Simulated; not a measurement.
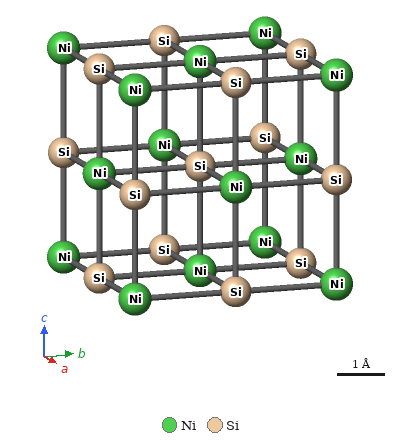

**Figure 1.** The input geometry (ball-and-stick view of the cell 4 times as large as that of the calculation, set on its symmetry axes, seen slightly off an axis). Near neighbours in the crystal (not all of them lie inside the picture): Ni has 6 Si at 2.30 Å; Si has 6 Ni at 2.30 Å.

**Run report: NiSi, geometry relaxation (part 1 of 2)**

NiSi (Fm-3m, 2 atoms in the cell), computed with DFT, PBE, PAW with the program's default frozen-core files, scalar-relativistic, no spin polarisation.

The structure was built on a prototype by a generator; it need not be a known phase. It belongs to a series of runs on one base structure; here: cell relaxed at zero pressure.

### Output
```
Engine: dft, x86_64-unknown-linux-gnu
Pseudopotentials: kind: paw
Pseudopotential: Ni, paw, valence charge 18, recommended cutoff 420 eV (normal), Ni.paw
Pseudopotential: Si, paw, valence charge 4, recommended cutoff 420 eV (normal), Si.paw
Functional definition: PBE
  parameter kappa = 0.804
  parameter beta = 0.06672455060314922
  exchange = pbe_x(kappa = kappa, mu = beta*pi^2/3)
  correlation = pbe_c(beta = beta)
Crystal: 2 atoms, lattice volume = 24.413 Å³
Basis set: ecut = 420 eV, 531 PW (Γ), exchange–correlation on 48×48×48 points (8 copies of the dense FFT grid, shifted against one another)
Bands: 15, of which v1, the nominal top of the filled ones, is band 11 counted from 1 (10 counted from 0)
Symmetry: 48 space group operations
Space group: Fm-3m (ITA 225), of the structure as read, at distance tolerance 2.9e-5 Å
k-points: 120 of 3375
Non-local potential: Ni, projectors of the file, l = 0: 3, l = 1: 2, l = 2: 3, l = 3: 1
Non-local potential: Si, projectors of the file, l = 0: 2, l = 1: 2, l = 2: 2
PAW form: soft (Blöchl's): semilocal exchange-correlation on the pseudo side does not see the compensation charge
PAW one-centre angular grid: Ni, 590 points (default); XC on 64 Gauss nodes
PAW one-centre angular grid: Si, 110 points (default); XC on 64 Gauss nodes
Initial density: superposition of atomic densities (neutral atoms: chi_scale 0, normalization atom), corrected by the library's trained network
Initial wavefunctions: pseudopotential atomic-orbital guess
Functional: x = pbe(κ = 0.804, μ = 0.2195149727645171), c = pbe(β = 0.06672455060314922)
SCF iter   1: F=—  HF=-6475.414391 eV  |F-HF|=—  |Δ(HF+E_count)|=         —  Δρ=1.31e-2  dr2=2.33e-2  ethr=1.77e-3  ⟨swp⟩=4.7  Hψ=9032  notcnv=0
preconditioner: auto → none  [metal: Δε(μ)=0.016 eV  Ē_g=8.947 eV  σ=0.080 eV  W_gap=0.05  n_scr=8 (ndim 8)  ℏωp=28.1 eV  f_vac=0.000  D(μ)=1.12/eV (n_scr^D=14)  sad-step TF]
SCF iter   2: F=—  HF=-6475.412280 eV  |F-HF|=—  |Δ(HF+E_count)|=   2.11e-3  Δρ=6.15e-3  dr2=5.41e-3  ethr=1.06e-4  ⟨swp⟩=1.7  Hψ=2903  notcnv=0  defer=1
SCF iter   3: F=—  HF=-6475.411525 eV  |F-HF|=—  |Δ(HF+E_count)|=   7.55e-4  Δρ=6.73e-4  dr2=6.70e-5  ethr=2.46e-5  ⟨swp⟩=1.1  Hψ=1815  notcnv=0  defer=2
SCF iter   4: F=—  HF=-6475.411520 eV  |F-HF|=—  |Δ(HF+E_count)|=   4.51e-6  Δρ=1.32e-4  dr2=1.62e-6  ethr=3.05e-7  ⟨swp⟩=2.3  Hψ=2868  notcnv=0  defer=2
iter 5 did not close the SCF: its close was put off for the readings that it lacked (scf_convergence_deferred on its scf_iter line)
SCF iter   5: F=-6475.411522 eV  HF=-6475.411522 eV  |F-HF|=4.79e-8  |Δ(HF+E_count)|=   1.70e-6  Δρ=1.89e-5  dr2=4.39e-8  ethr=7.38e-9  ⟨swp⟩=2.0  Hψ=2662  notcnv=0  defer=2
SCF iter   6: F=-6475.411522 eV  HF=-6475.411522 eV  |F-HF|=4.86e-10  |Δ(HF+E_count)|=   1.24e-9  Δρ=1.84e-6  dr2=2.99e-10  ethr=2.00e-10  ⟨swp⟩=5.5  Hψ=10544  notcnv=0
SCF 1 converged in 6 iterations: F = -6475.411522 eV  dr2 = 2.99e-10
  greatest PAW one-centre occupation: 1.001 electrons in one spin orbital (limit 2), on the Ni atom at site 0 (counted from 0), in its partial waves of l = 1
relax step   1: F+E_penalty+E_count = -6475.41152179 eV  Δ(F+E_penalty+E_count) = +0.000e0 eV  max|allowed force component| = 1.874e-30 eV/Å  Δτ_max = 0.0000 Å  P = +14.904 GPa  Ω = 24.413 Å³  (6 SCF iters, dr2 threshold 1.00e-7 eV, accepted)
Crystal: 2 atoms, lattice volume = 25.540 Å³
Initial density: handed on by an earlier stage of this run
Initial wavefunctions: those handed on with the density
iter 1 solved again at ethr=7.19e-6 eV; its pass at ethr=3.10e-3 eV (dr2=1.58e-3 eV) is discarded
SCF iter   1: F=—  HF=-6475.485529 eV  |F-HF|=—  |Δ(HF+E_count)|=         —  Δρ=3.50e-3  dr2=1.64e-3  ethr=7.19e-6  ⟨swp⟩=1.8  Hψ=11786  notcnv=0
preconditioner: auto → none  [metal: Δε(μ)=0.008 eV  Ē_g=8.663 eV  σ=0.080 eV  W_gap=0.02  n_scr=8 (ndim 8)  ℏωp=27.5 eV  f_vac=0.000  D(μ)=1.15/eV (n_scr^D=14)]
SCF iter   2: F=—  HF=-6475.485268 eV  |F-HF|=—  |Δ(HF+E_count)|=   2.61e-4  Δρ=8.42e-4  dr2=9.33e-5  ethr=7.19e-6  ⟨swp⟩=1.8  Hψ=2295  notcnv=0
SCF iter   3: F=—  HF=-6475.485235 eV  |F-HF|=—  |Δ(HF+E_count)|=   3.29e-5  Δρ=2.59e-4  dr2=8.75e-6  ethr=4.24e-7  ⟨swp⟩=2.3  Hψ=2732  notcnv=0
SCF iter   4: F=—  HF=-6475.485234 eV  |F-HF|=—  |Δ(HF+E_count)|=   9.28e-7  Δρ=4.78e-5  dr2=3.74e-7  ethr=3.98e-8  ⟨swp⟩=2.9  Hψ=3197  notcnv=0
iter 5 did not close the SCF: its close was put off for the readings that it lacked (scf_convergence_deferred on its scf_iter line)
SCF iter   5: F=-6475.485234 eV  HF=-6475.485234 eV  |F-HF|=1.69e-10  |Δ(HF+E_count)|=   1.20e-8  Δρ=2.53e-6  dr2=1.00e-9  ethr=1.70e-9  ⟨swp⟩=1.1  Hψ=1854  notcnv=0
SCF iter   6: F=-6475.485234 eV  HF=-6475.485234 eV  |F-HF|=2.73e-11  |Δ(HF+E_count)|=  2.72e-10  Δρ=3.23e-7  dr2=1.19e-11  ethr=4.56e-12  ⟨swp⟩=5.1  Hψ=10035  notcnv=0
SCF 2 converged in 6 iterations: F = -6475.485234 eV  dr2 = 1.19e-11
relax step   2: F+E_penalty+E_count = -6475.48523377 eV  Δ(F+E_penalty+E_count) = -7.371e-2 eV  max|allowed force component| = 1.315e-31 eV/Å  Δτ_max = 0.0000 Å  P = +6.475 GPa  Ω = 25.540 Å³  energy of the carried Pulay correction = -3.151e-4 eV  (6 SCF iters, dr2 threshold 2.00e-7 eV, accepted)
Crystal: 2 atoms, lattice volume = 26.478 Å³
iter 1 solved again at ethr=4.07e-6 eV; its pass at ethr=3.10e-3 eV (dr2=8.96e-4 eV) is discarded
SCF iter   1: F=—  HF=-6475.505916 eV  |F-HF|=—  |Δ(HF+E_count)|=         —  Δρ=2.61e-3  dr2=9.15e-4  ethr=4.07e-6  ⟨swp⟩=2.1  Hψ=12511  notcnv=0
preconditioner: auto → none  [metal: Δε(μ)=0.002 eV  Ē_g=8.405 eV  σ=0.080 eV  W_gap=0.00  n_scr=8 (ndim 8)  ℏωp=27.0 eV  f_vac=0.000  D(μ)=1.19/eV (n_scr^D=14)]
SCF iter   2: F=—  HF=-6475.505768 eV  |F-HF|=—  |Δ(HF+E_count)|=   1.49e-4  Δρ=6.50e-4  dr2=5.93e-5  ethr=4.07e-6  ⟨swp⟩=1.6  Hψ=2182  notcnv=0
SCF iter   3: F=—  HF=-6475.505752 eV  |F-HF|=—  |Δ(HF+E_count)|=   1.55e-5  Δρ=1.92e-4  dr2=5.12e-6  ethr=2.69e-7  ⟨swp⟩=2.1  Hψ=2261  notcnv=0
SCF iter   4: F=—  HF=-6475.505752 eV  |F-HF|=—  |Δ(HF+E_count)|=   5.21e-7  Δρ=3.94e-5  dr2=2.51e-7  ethr=2.33e-8  ⟨swp⟩=2.8  Hψ=3088  notcnv=0
iter 5 did not close the SCF: its close was put off for the readings that it lacked (scf_convergence_deferred on its scf_iter line)
SCF iter   5: F=-6475.505752 eV  HF=-6475.505752 eV  |F-HF|=1.47e-10  |Δ(HF+E_count)|=   2.49e-9  Δρ=1.41e-6  dr2=3.34e-10  ethr=1.14e-9  ⟨swp⟩=1.9  Hψ=2316  notcnv=0
SCF iter   6: F=-6475.505752 eV  HF=-6475.505752 eV  |F-HF|=9.09e-13  |Δ(HF+E_count)|=  7.82e-11  Δρ=1.42e-7  dr2=1.82e-12  ethr=1.52e-12  ⟨swp⟩=5.0  Hψ=10135  notcnv=0
SCF 3 converged in 6 iterations: F = -6475.505752 eV  dr2 = 1.82e-12
relax step   3: F+E_penalty+E_count = -6475.50575155 eV  Δ(F+E_penalty+E_count) = -2.052e-2 eV  max|allowed force component| = 1.183e-30 eV/Å  Δτ_max = 0.0000 Å  P = +0.796 GPa  Ω = 26.478 Å³  energy of the carried Pulay correction = -5.670e-4 eV  (6 SCF iters, dr2 threshold 2.00e-7 eV, accepted)
Crystal: 2 atoms, lattice volume = 26.627 Å³
iter 1 solved again at ethr=3.13e-7 eV; its pass at ethr=3.10e-3 eV (dr2=6.90e-5 eV) is discarded
SCF iter   1: F=—  HF=-6475.506078 eV  |F-HF|=—  |Δ(HF+E_count)|=         —  Δρ=3.79e-4  dr2=1.89e-5  ethr=3.13e-7  ⟨swp⟩=2.0  Hψ=10834  notcnv=0
preconditioner: auto → none  [metal: Δε(μ)=0.001 eV  Ē_g=8.359 eV  σ=0.080 eV  W_gap=0.00  n_scr=8 (ndim 8)  ℏωp=26.9 eV  f_vac=0.000  D(μ)=1.19/eV (n_scr^D=14)]
SCF iter   2: F=—  HF=-6475.506076 eV  |F-HF|=—  |Δ(HF+E_count)|=   1.87e-6  Δρ=1.03e-4  dr2=1.52e-6  ethr=8.60e-8  ⟨swp⟩=1.3  Hψ=2019  notcnv=0
iter 3 did not close the SCF: its close was put off for the readings that it lacked (scf_convergence_deferred on its scf_iter line)
SCF iter   3: F=-6475.506076 eV  HF=-6475.506076 eV  |F-HF|=1.08e-8  |Δ(HF+E_count)|=   4.08e-7  Δρ=2.24e-5  dr2=7.81e-8  ethr=6.89e-9  ⟨swp⟩=2.3  Hψ=2519  notcnv=0
iter 4 did not close the SCF: its close was put off for the readings that it lacked (scf_convergence_deferred on its scf_iter line)
SCF iter   4: F=-6475.506076 eV  HF=-6475.506076 eV  |F-HF|=1.61e-9  |Δ(HF+E_count)|=   4.74e-9  Δρ=4.06e-6  dr2=2.84e-9  ethr=3.55e-10  ⟨swp⟩=2.2  Hψ=2506  notcnv=0
iter 5 did not close the SCF: its close was put off for the readings that it lacked (scf_convergence_deferred on its scf_iter line)
SCF iter   5: F=-6475.506076 eV  HF=-6475.506076 eV  |F-HF|=1.82e-12  |Δ(HF+E_count)|=  1.22e-10  Δρ=1.49e-7  dr2=1.68e-12  ethr=1.29e-11  ⟨swp⟩=2.0  Hψ=2621  notcnv=0
SCF iter   6: F=-6475.506076 eV  HF=-6475.506076 eV  |F-HF|=9.09e-13  |Δ(HF+E_count)|=  5.46e-12  Δρ=3.42e-8  dr2=1.32e-13  ethr=1.00e-12  ⟨swp⟩=4.4  Hψ=8294  notcnv=0
SCF 4 converged in 6 iterations: F = -6475.506076 eV  dr2 = 1.32e-13
relax step   4: F+E_penalty+E_count = -6475.50607567 eV  Δ(F+E_penalty+E_count) = -3.241e-4 eV  max|allowed force component| = 1.479e-31 eV/Å  Δτ_max = 0.0000 Å  P = -0.009 GPa  Ω = 26.627 Å³  energy of the carried Pulay correction = -6.061e-4 eV  (6 SCF iters, dr2 threshold 2.00e-7 eV, accepted)
Initial wavefunctions: pseudopotential atomic-orbital guess (no wavefunctions were taken with the density)
iter 1 solved again at ethr=2.53e-7 eV; its pass at ethr=3.10e-3 eV (dr2=5.57e-5 eV) is discarded
SCF iter   1: F=—  HF=-6475.505935 eV  |F-HF|=—  |Δ(HF+E_count)|=         —  Δρ=1.03e-3  dr2=6.26e-6  ethr=2.53e-7  ⟨swp⟩=3.0  Hψ=13819  notcnv=0
preconditioner: auto → none  [metal: Δε(μ)=0.010 eV  Ē_g=8.353 eV  σ=0.080 eV  W_gap=0.03  n_scr=8 (ndim 8)  ℏωp=26.9 eV  f_vac=0.000  D(μ)=1.19/eV (n_scr^D=14)]
SCF iter   2: F=—  HF=-6475.506623 eV  |F-HF|=—  |Δ(HF+E_count)|=   6.88e-4  Δρ=5.15e-4  dr2=1.75e-6  ethr=2.84e-8  ⟨swp⟩=1.0  Hψ=1801  notcnv=0
SCF iter   3: F=—  HF=-6475.506848 eV  |F-HF|=—  |Δ(HF+E_count)|=   2.25e-4  Δρ=2.98e-5  dr2=1.34e-7  ethr=7.96e-9  ⟨swp⟩=1.0  Hψ=1800  notcnv=0
SCF iter   4: F=—  HF=-6475.506848 eV  |F-HF|=—  |Δ(HF+E_count)|=   9.50e-9  Δρ=3.40e-6  dr2=2.38e-9  ethr=6.11e-10  ⟨swp⟩=2.4  Hψ=2525  notcnv=0
SCF iter   5: F=—  HF=-6475.506848 eV  |F-HF|=—  |Δ(HF+E_count)|=  3.54e-10  Δρ=1.25e-6  dr2=2.82e-10  ethr=1.08e-11  ⟨swp⟩=1.6  Hψ=2145  notcnv=0
SCF iter   6: F=-6475.506848 eV  HF=-6475.506848 eV  |F-HF|=4.55e-12  |Δ(HF+E_count)|=  3.01e-10  Δρ=7.72e-8  dr2=5.06e-13  ethr=1.00e-12  ⟨swp⟩=4.2  Hψ=8226  notcnv=0
SCF 5 converged in 6 iterations: F = -6475.506848 eV  dr2 = 5.06e-13
relax step   5: F+E_penalty+E_count = -6475.50684837 eV  Δ(F+E_penalty+E_count) = -7.727e-4 eV  max|allowed force component| = 2.404e-31 eV/Å  Δτ_max = 0.0000 Å  P = +0.037 GPa  Ω = 26.627 Å³  stress off target by 3.67e-2 GPa  SCF on the basis re-selected at this cell (its energy is not comparable with the rows above)  (6 SCF iters)
```

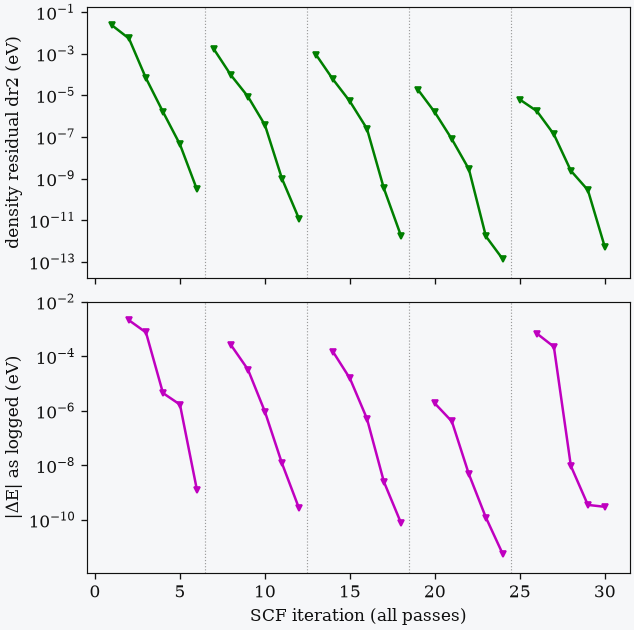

**Figure 2.** Convergence of the self-consistent field: density residual dr2 and size of the energy change against the SCF iteration. The dotted lines part the SCF passes of the relaxation: geometry steps, rejected trials and re-solves on a re-selected basis. The 5 passes take 6 iterations each, 30 in all.

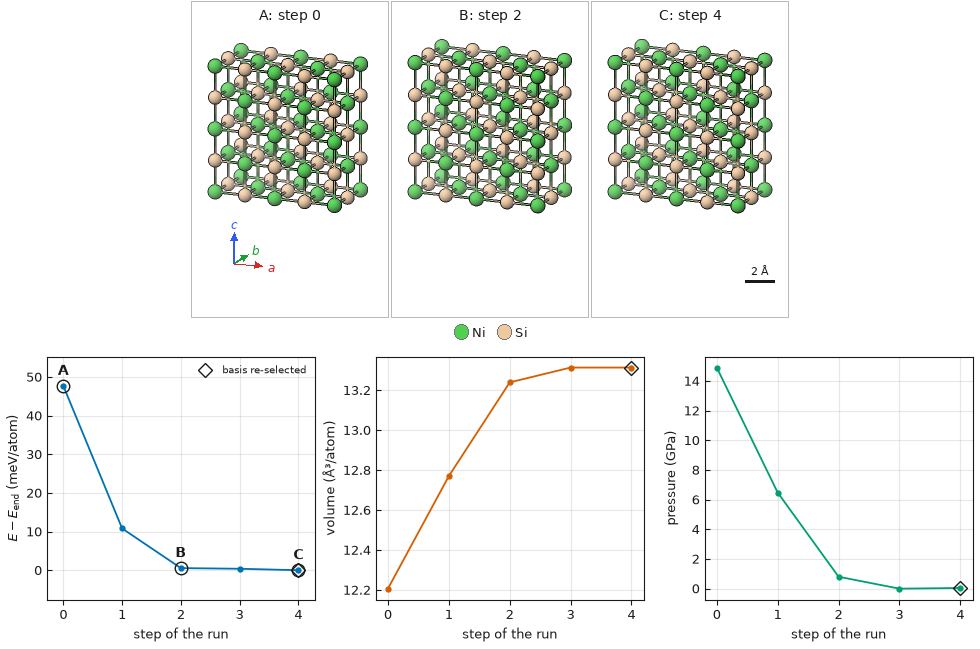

**Figure 3.** Frames of the relaxation (ball-and-stick view of the cell 4 times as large as that of the calculation, set on its symmetry axes, repeated 2 × 1 × 2, seen slightly off an axis) above the curves, on which the letters mark them (the first geometry is step 0 here and step 1 in the log).

Timing: the run behind this (2 atoms in its input) took 8 s on one thread of Intel Xeon 6975P-C (Granite Rapids), with a peak memory of 0.38 GiB. Launch command: `dft run input.yaml --threads 1 --pin off --max-ram 3584MiB --backend cpu --events-out ev --progress --plain --runs-dir out`. The host was shared with other jobs. The program was a development build.
